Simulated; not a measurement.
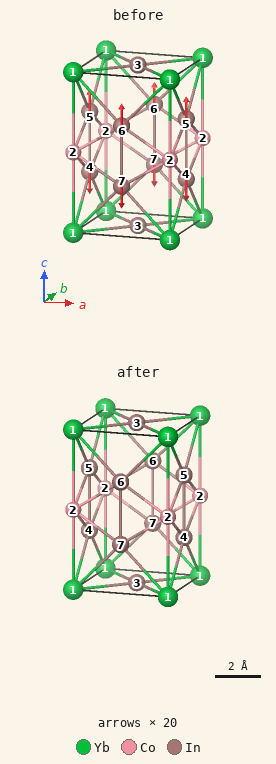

The structure of a crystal of YbIn5Co (a generated structure, set up in P4/mmm) before (top) and after (bottom) a relaxation, at one scale. The red arrows give the displacements (the part carried along by the change of the cell is left out), 20 times their true length.

The picture is a ball-and-stick view of the cell of the calculation, seen from a free direction.

Level of theory: DFT PBEsol, scalar-relativistic, plane waves, PAW; settings changed.

Input file:
```yaml
crystal:
  lattice:
    - [4.58848083, 0.0, 0.0]
    - [0.0, 4.58848083, 0.0]
    - [0.0, 0.0, 7.41115457]
  atoms:
    - { symbol: Yb, position: [0.0, 0.0, 0.0] }
    - { symbol: Co, position: [0.0, 0.0, 0.5] }
    - { symbol: In, position: [0.5, 0.5, 0.0] }
    - { symbol: In, position: [0.0, 0.5, 0.312] }
    - { symbol: In, position: [0.0, 0.5, 0.688] }
    - { symbol: In, position: [0.5, 0.0, 0.688] }
    - { symbol: In, position: [0.5, 0.0, 0.312] }
basis:
  ecutwfc: 420
kpoints:
  mp_grid: { grid: [8, 8, 4] }
hamiltonian:
  xc: pbesol
scf:
  occupations: { method: gaussian, width: 0.05 }
  algorithm: density_mixing
output:
  forces: true
  eigenvalues: true
  stress: true
relax:
  adjacent_minimum: "off"
  f_tol: 0.005
  max_steps: 80
  cell: { stress_tol: 0.05 }
```

Launched with:
```bash
dft run input.yaml --threads 8 --pin off --max-ram 14336MiB --backend cpu --events-out ev --progress --plain --runs-dir out
```

Describe what moved and what it gained.

Answer. Over 4 accepted moves (5 points after the start) the energy falls by 0.119 eV per cell of the calculation. The largest force component goes from 0.56 to 0.0026 eV/Å. Pressure: −2.13 GPa at the start and 0.00 GPa at the end. At 1 point the geometry stayed and the basis and grid were re-selected for the new cell (energy shift of 2.0 meV per cell of the calculation at most each time). The largest moves relative to the cell, 0.052 Å, are those of In4, In5, In6 and In7. In5 goes along +c. Yb and Co stay in place. The volume changes by −4.2 %, with a = b 4.588 → 4.497 Å (−2.0 %), c 7.411 → 7.390 Å (−0.3 %). Some distances before and after: In4–In5 2.787 → 2.882 Å, Yb1–In4 3.257 → 3.184 Å, Yb1–In3 3.245 → 3.180 Å, Co2–In4 2.684 → 2.671 Å. Among the angles between lasting bonds that change: Co2–In4–Co2 117.5° → 114.7°. The space group stays P4/mmm (No. 123). Cost: 27 s on 8 threads of Intel(R) Xeon(R) Platinum 8375C CPU @ 2.90GHz (Ice Lake), with other jobs on the host, peak memory 1 GiB.

Limits of the set-up: an element that often carries a moment was run without spin polarisation; 4f states are treated without a Hubbard U.
